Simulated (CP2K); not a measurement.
# SnH2F (SMILES [F][SnH2]): UPBE/TZV2P-MOLOPT-PBE-GTH (core potential)

What is the vertical doublet–quartet gap of SnH2F at UPBE/TZV2P-MOLOPT-PBE-GTH (core potential)? 

The calculation is run with CP2K 2026.2.

1 further run of the same task is left out (set aside as unsound or not needed).

## 1. The molecule

SnH2F: 4 atoms, total charge 0, spin state doublet. As SMILES, `[F][SnH2]`. Geometry: relaxed at PBE0-D4/def2-TZVP.

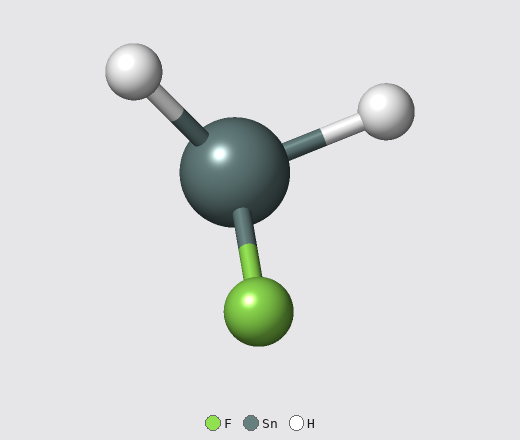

The structure, seen from a chosen angle (fluorine green, tin teal, hydrogen white).

## 2. A single-point energy at UPBE/TZV2P-MOLOPT-PBE-GTH (core potential)

run.inp reads:

```
&FORCE_EVAL
 METHOD Quickstep
 &DFT
  BASIS_SET_FILE_NAME BASIS_MOLOPT_UZH
  POTENTIAL_FILE_NAME POTENTIAL_UZH
  MULTIPLICITY 2
  SPIN_POLARIZED T
  &QS
   METHOD GPW
   EPS_DEFAULT 1.0E-10
  &END
  # real-space grids
  &MGRID
   CUTOFF 400
   REL_CUTOFF 50
   NGRIDS 4
  &END
  # no periodic images
  &POISSON
   PERIODIC NONE
   POISSON_SOLVER MULTIPOLE
  &END
  &SCF
   SCF_GUESS ATOMIC
   EPS_SCF 1.0E-06
   MAX_SCF 30
   &OT
    MINIMIZER CG
    PRECONDITIONER FULL_ALL
   &END
   &OUTER_SCF
    EPS_SCF 1.0E-06
    MAX_SCF 10
   &END
  &END
  &XC
   &XC_FUNCTIONAL PBE
   &END
  &END
  &PRINT
   &MOMENTS
    PERIODIC F
    REFERENCE COM
    MAX_MOMENT 1
   &END
   &MO_CUBES
    NLUMO 3
    NHOMO -1
    WRITE_CUBE F
   &END
   &HIRSHFELD OFF
   &END
  &END
 &END
 # atoms, cell and kinds
 &SUBSYS
  &CELL
   ABC 9.7 9.5 8.4
   PERIODIC NONE
  &END
  &COORD
   F     -1.552600    -0.190000     0.640700
   Sn     0.028300    -0.242200    -0.468300
   H      1.184100    -1.054400     0.524100
   H      0.395700     1.426200    -0.716700
  &END
  &TOPOLOGY
   &CENTER_COORDINATES
   &END
  &END
  &KIND F
   BASIS_SET TZV2P-MOLOPT-PBE-GTH-q7
   POTENTIAL GTH-PBE-q7
  &END
  &KIND Sn
   BASIS_SET TZV2P-MOLOPT-PBE-GTH-q14
   POTENTIAL GTH-PBE-q14
  &END
  &KIND H
   BASIS_SET TZV2P-MOLOPT-PBE-GTH-q1
   POTENTIAL GTH-PBE-q1
  &END
 &END
&END
&GLOBAL
 PROJECT_NAME run
 RUN_TYPE ENERGY
 PRINT_LEVEL MEDIUM
&END
```

Launch:

```
$ OMP_NUM_THREADS=1 cp2k.psmp -i run.inp > run.out 2>&1
```

Log:

```text
CP2K| version string:                                       CP2K version 2026.2
[...]
 GLOBAL| Method name                                                        CP2K
[...]
 GLOBAL| Run type                                                         ENERGY
[...]
 DFT| Spin unrestricted (spin-polarized) Kohn-Sham calculation               UKS
 DFT| Multiplicity                                                             2
[...]
 DFT| Charge                                                                   0
[...]
 FUNCTIONAL| PBE:
 QS| Method:                                                                 GPW
[...]
 QS| Density cutoff [a.u.]:                                                200.0
[...]
 QS| Relative density cutoff [a.u.]:                                        25.0
[...]
                             - Atoms:                                          4
[...]
                             - Spherical basis functions:                     98
[...]
 Number of electrons:                                                         12
[...]
     1 OT CG       0.15E+00    1.5     0.08338539       -91.2262734395 -9.12E+01
[...]
    21 OT CG       0.15E+00    1.6     0.00000089       -92.9146749538 -6.94E-10
  *** SCF run converged in    21 steps ***
[...]
  Overlap energy of the core charge distribution:               0.00000003235827
  Self energy of the core charge distribution:               -174.52183954604976
  Core Hamiltonian energy:                                     50.90837809111116
  Hartree energy:                                              44.25006096652447
  Exchange-correlation energy:                                -13.55127449776739
  Total energy:                                               -92.91467495382327
[...]
                     Mulliken Population Analysis
 #  Atom  Element  Kind  Atomic population (alpha,beta) Net charge  Spin moment
       1     F        1         3.777186     3.731117    -0.508303     0.046070
       2     Sn       2         7.020592     6.280495     0.698914     0.740097
       3     H        3         0.600920     0.493707    -0.094626     0.107213
       4     H        3         0.601303     0.494682    -0.095985     0.106620
 # Total charge and spin       12.000000    11.000000     0.000000     1.000000
[...]
  Dipole moment [Debye]
    X=  0.1956289E+01 Y= -0.1529487E+00 Z= -0.1543042E+01  Total=      2.4962851
[...]
 WARNING : did not converge in ot_eigensolver
 number of iterations          299  exceeded maximum
 current gradient / target gradient   5.0892426328911430E-005  /    1.0000000000000001E-005
[...]
 HOMO - LUMO gap [eV] :    3.256846
 ENERGY| Total FORCE_EVAL ( QS ) energy [hartree]            -92.914674953823265
[...]
```

Wall time 58 s (1 thread of Arm Neoverse V1, shared host); peak memory 0.84 GiB.

## 3. The quartet

mol.inp reads:

```
&GLOBAL
  PROJECT_NAME mol
  RUN_TYPE ENERGY
  PRINT_LEVEL MEDIUM
&END GLOBAL

&FORCE_EVAL
  METHOD QUICKSTEP
  &DFT
    BASIS_SET_FILE_NAME BASIS_MOLOPT_UZH
    POTENTIAL_FILE_NAME POTENTIAL_UZH
    MULTIPLICITY 4
    SPIN_POLARIZED T
    &QS
      METHOD GPW
      EPS_DEFAULT 1.0E-10
    &END QS
    ! plane-wave cutoff in Ry
    &MGRID
      CUTOFF 400
      REL_CUTOFF 50
      NGRIDS 4
    &END MGRID
    ! cluster boundary conditions
    &POISSON
      PERIODIC NONE
      POISSON_SOLVER MULTIPOLE
    &END POISSON
    ! self-consistent field
    &SCF
      SCF_GUESS ATOMIC
      EPS_SCF 1.0E-06
      MAX_SCF 40
      &OT
        MINIMIZER DIIS
        PRECONDITIONER FULL_SINGLE_INVERSE
      &END OT
      &OUTER_SCF
        EPS_SCF 1.0E-06
        MAX_SCF 8
      &END OUTER_SCF
    &END SCF
    &XC
      &XC_FUNCTIONAL PBE
      &END XC_FUNCTIONAL
    &END XC
    ! extra output
    &PRINT
      &MOMENTS
        PERIODIC F
        REFERENCE COM
        MAX_MOMENT 1
      &END MOMENTS
      &MO_CUBES
        NLUMO 5
        NHOMO -1
        WRITE_CUBE F
      &END MO_CUBES
      &HIRSHFELD OFF
      &END HIRSHFELD
    &END PRINT
  &END DFT
  ! atoms, cell and kinds
  &SUBSYS
    &CELL
      ABC 9.7 9.5 8.4
      PERIODIC NONE
    &END CELL
    &COORD
      F      3.481650     4.374100     4.878700
      Sn     5.062550     4.321900     3.769700
      H      6.218350     3.509700     4.762100
      H      5.429950     5.990300     3.521300
    &END COORD
    &KIND F
      BASIS_SET TZV2P-MOLOPT-PBE-GTH-q7
      POTENTIAL GTH-PBE-q7
    &END KIND
    &KIND Sn
      BASIS_SET TZV2P-MOLOPT-PBE-GTH-q14
      POTENTIAL GTH-PBE-q14
    &END KIND
    &KIND H
      BASIS_SET TZV2P-MOLOPT-PBE-GTH-q1
      POTENTIAL GTH-PBE-q1
    &END KIND
  &END SUBSYS
&END FORCE_EVAL
```

Launch:

```
$ OMP_NUM_THREADS=1 cp2k.psmp mol.inp > mol.out
```

Log:

```text
CP2K| version string:                                       CP2K version 2026.2
[...]
 GLOBAL| Method name                                                        CP2K
[...]
 GLOBAL| Run type                                                         ENERGY
[...]
 DFT| Spin unrestricted (spin-polarized) Kohn-Sham calculation               UKS
 DFT| Multiplicity                                                             4
[...]
 DFT| Charge                                                                   0
[...]
 FUNCTIONAL| PBE:
 QS| Method:                                                                 GPW
[...]
 QS| Density cutoff [a.u.]:                                                200.0
[...]
 QS| Relative density cutoff [a.u.]:                                        25.0
[...]
                             - Atoms:                                          4
[...]
                             - Spherical basis functions:                     98
[...]
 Number of electrons:                                                         13
[...]
     1 OT DIIS     0.80E-01    1.6     0.08465780       -90.9302806231 -9.09E+01
[...]
    18 OT DIIS     0.80E-01    1.6     0.00000093       -92.6978326929 -6.91E-10
  *** SCF run converged in    18 steps ***
[...]
  Overlap energy of the core charge distribution:               0.00000003235827
  Self energy of the core charge distribution:               -174.52183954604976
  Core Hamiltonian energy:                                     50.93020957593052
  Hartree energy:                                              44.37407994671531
  Exchange-correlation energy:                                -13.48028270181440
  Total energy:                                               -92.69783269286008
[...]
                     Mulliken Population Analysis
 #  Atom  Element  Kind  Atomic population (alpha,beta) Net charge  Spin moment
       1     F        1         3.764478     3.483916    -0.248394     0.280563
       2     Sn       2         7.841368     5.981978     0.176654     1.859391
       3     H        3         0.697072     0.265983     0.036945     0.431090
       4     H        3         0.697081     0.268124     0.034795     0.428957
 # Total charge and spin       13.000000    10.000000    -0.000000     3.000000
[...]
  Dipole moment [Debye]
    X=  0.1212889E+01 Y=  0.2148857E+00 Z= -0.3138550E+00  Total=      1.2711339
[...]
 HOMO - LUMO gap [eV] :    1.180853
 ENERGY| Total FORCE_EVAL ( QS ) energy [hartree]            -92.697832692860075
[...]
```

It took 97 s on 1 thread of Arm Neoverse V1, shared host; peak memory 0.84 GiB.

## 4. Outcome

Level: UPBE/TZV2P-MOLOPT-PBE-GTH (core potential).

| quantity | value |
| --- | --- |
| doublet: total energy | -92.91467 Eh |
| doublet: dipole moment | 2.50 D |
| doublet: HOMO energy (highest over α and β) | -5.60 eV |
| doublet: LUMO energy (lowest over α and β) | -4.47 eV |
| doublet: ⟨S²⟩ | 0.751 |
| quartet: total energy | -92.69783 Eh |
| quartet: dipole moment | 1.27 D |
| quartet: HOMO energy (highest over α and β) | -2.35 eV |
| quartet: ⟨S²⟩ | 3.756 |
| vertical energy of the quartet above the doublet | 5.901 eV |

**Reading.** At this shape the quartet lies 5.90 eV (569 kJ/mol) above the doublet.
